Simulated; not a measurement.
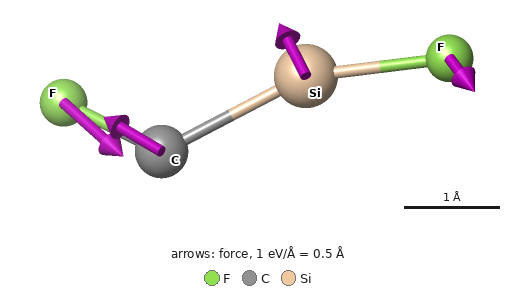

Starting geometry of SiCF2 with the computed forces as purple arrows. A ball-and-stick model, seen at a tilt.

The run was meant to prepare an end point of a later path (torsion) calculation, from a guessed geometry; whether the relaxed structure still is that end point isn't judged here.

Level of theory: RKS PBE0-D4/def2-SVP. Settings: no spin polarisation; force threshold 0.015 eV/Å; at most 40 steps.

Q: What follows when this structure is relaxed?

A: It isn't relaxed: the largest force vector, on an F atom, is 2.06 eV/Å. The final displacements follow the starting forces only in part (cosine between the two patterns 0.57). Over 6 geometry steps the energy falls by 20.3 kcal/mol. The largest force component goes from 1.5 to 0.014 eV/Å. The largest move after the best rigid fit is that of the Si atom, 0.52 Å. By element the largest moves are Si 0.52 Å, F 0.48 Å, C 0.34 Å. Among the contacts that change: C–F 1.354 → 1.270 Å, F–Si 1.600 → 1.629 Å, C–Si 1.721 → 1.733 Å. Among the angles between lasting bonds that change: C–Si–F 155.9° → 112.6°, F–C–Si 122.6° → 145.6°.

Run time: the PBE0-D4/def2-SVP relaxation behind this (4 atoms in its input) needed 6.9 s (wall time) on one thread of Intel Xeon 6975P-C (Granite Rapids), with a peak memory of 0.13 GiB. The host was shared with other jobs. The program was a development build.
